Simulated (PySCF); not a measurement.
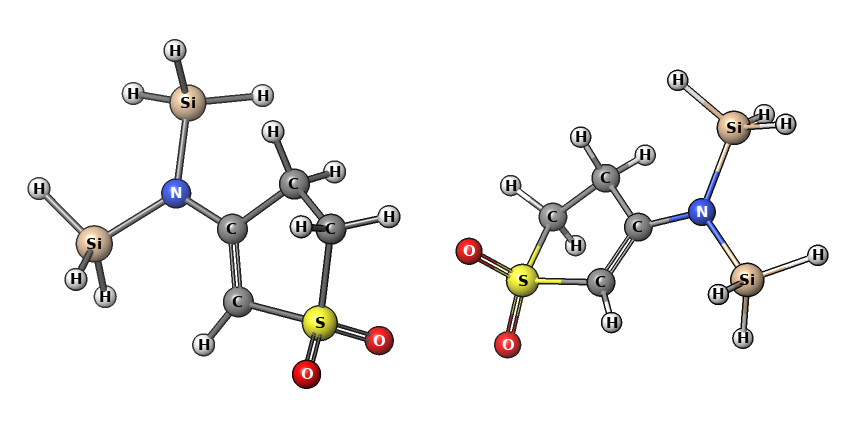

Both panels show the same species.

The geometry was computed by an optimisation with GFN2-xTB. No frequency run is at hand to confirm it as a minimum.

**What is the molecular formula?**

C4H11NO2SSi2, 21 atoms: 4 carbon, 11 hydrogen, 1 nitrogen, 2 oxygen, 1 sulfur and 2 silicon.

**Does it have rings?**

Independent rings (smallest set): 1 of 5 members.

**Name some functional groups or characteristic bonds that it holds.**

Among them: alkene, sulfone, Si–H bond, Si–N bond.

**Give a SMILES string for it.**

O=S1(=O)C=C(N([SiH3])[SiH3])CC1

More results for the same structure follow; atom numbers are the same in all pictures, views and colours differ.

### Geometry

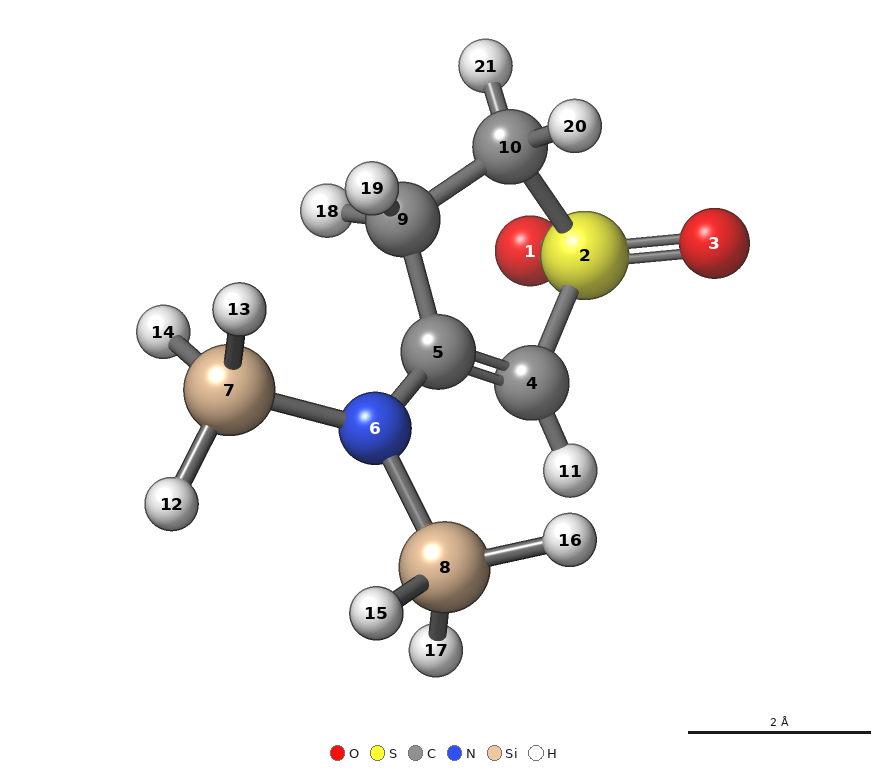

No frequency run is at hand to confirm it as a minimum.

Which atoms are bonded, and how long are the bonds? Leave out bonds to hydrogen.

| bond | length (Å) | order |
| --- | --- | --- |
| O1–S2 | 1.439 | double |
| S2–O3 | 1.438 | double |
| S2–C4 | 1.768 | single |
| S2–C10 | 1.825 | single |
| C4–C5 | 1.333 | double |
| C5–N6 | 1.372 | single |
| C5–C9 | 1.514 | single |
| N6–Si7 | 1.756 | single |
| N6–Si8 | 1.761 | single |
| C9–C10 | 1.515 | single |

### Electronic properties

No frequency run is at hand to confirm it as a minimum. Level of theory: PBE0/pcSseg-1, gas phase (PySCF 2.14.0).

**What is the LUMO energy (Kohn–Sham orbital)?**

−0.50 eV.

**What is the HOMO energy (Kohn–Sham orbital)?**

−6.98 eV.

**Estimate the dipole moment.**

6.58 D.

### NMR shielding

The questions are on isotropic NMR shieldings of the Si atoms. No frequency run is at hand to confirm it as a minimum. Level of theory: GIAO PBE0/pcSseg-1 NMR shielding, non-relativistic, gas phase (PySCF 2.14.0).

List the isotropic NMR shieldings of the Si atoms.

```
atom  σ (ppm)
 Si7    402.4
 Si8    396.4
```

### Charges

The questions are on ESP-fitted charges. No frequency run is at hand to confirm it as a minimum. Method: PBE0/pcSseg-1, gas phase (PySCF 2.14.0).

**Which atom carries the highest charge (most positive or least negative)?**

S2 (1.18 e).

**And the lowest?**

C4 (−0.63 e).

Give the ESP-fitted charges atom by atom.

```json
{"atom": "O1", "value (e)": "−0.56"}
{"atom": "S2", "value (e)": "1.18"}
{"atom": "O3", "value (e)": "−0.56"}
{"atom": "C4", "value (e)": "−0.63"}
{"atom": "C5", "value (e)": "0.24"}
{"atom": "N6", "value (e)": "−0.39"}
{"atom": "Si7", "value (e)": "0.44"}
{"atom": "Si8", "value (e)": "0.49"}
{"atom": "C9", "value (e)": "0.03"}
{"atom": "C10", "value (e)": "−0.51"}
{"atom": "H11", "value (e)": "0.28"}
{"atom": "H12", "value (e)": "−0.07"}
{"atom": "H13", "value (e)": "−0.10"}
{"atom": "H14", "value (e)": "−0.09"}
{"atom": "H15", "value (e)": "−0.09"}
{"atom": "H16", "value (e)": "−0.09"}
{"atom": "H17", "value (e)": "−0.09"}
{"atom": "H18", "value (e)": "0.08"}
{"atom": "H19", "value (e)": "0.07"}
{"atom": "H20", "value (e)": "0.18"}
{"atom": "H21", "value (e)": "0.19"}
```

### Ring current

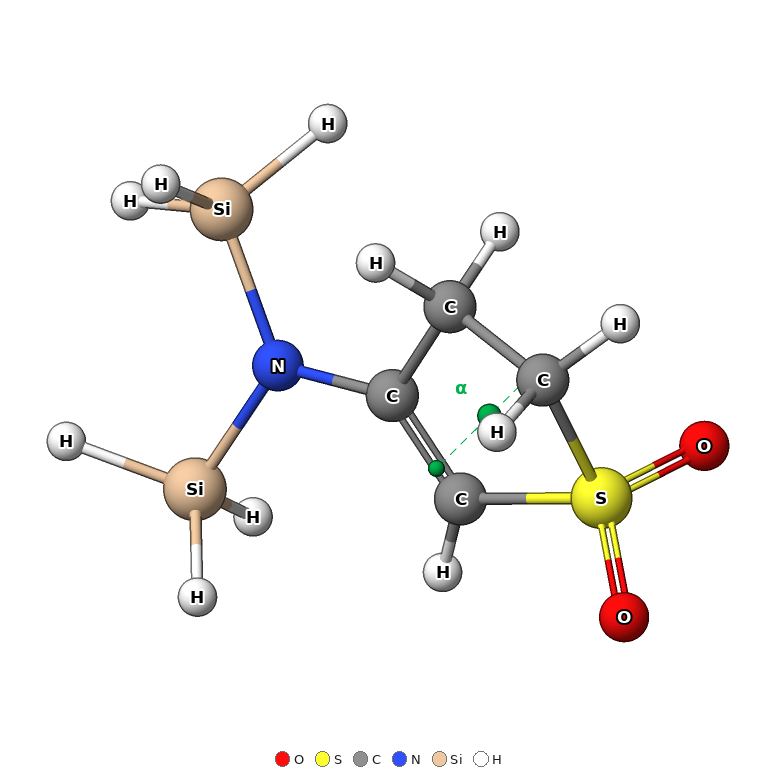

The small points mark where nucleus-independent chemical shifts (NICS) were computed: at the centre of each lettered ring and 1 Å above and below it. No frequency run is at hand to confirm it as a minimum. Level of theory: GIAO PBE0/pcSseg-1 NMR shielding, non-relativistic, gas phase (PySCF 2.14.0).

Give NICS(0), NICS(1) and the out-of-plane component NICS(1)zz for each ring (means of the two sides).

| ring | members | NICS(0) | NICS(1) | NICS(1)zz |
| --- | --- | --- | --- | --- |
| α | C4S | −4.9 | −3.3 | −1.4 |

Values in ppm.

**What do the values say about the ring currents?**

Ring α: weak, as in a non-aromatic ring. NICS is one index among several.

The geometry is semi-empirical. Around Si such bond lengths and angles can be off by a tenth of an ångström or more and by several degrees, and values that hang on the shape move with them.

Timing: the PBE0/pcSseg-1 NMR shielding run behind this (21 atoms in its input) took 1.9 min on one thread (processor not recorded).
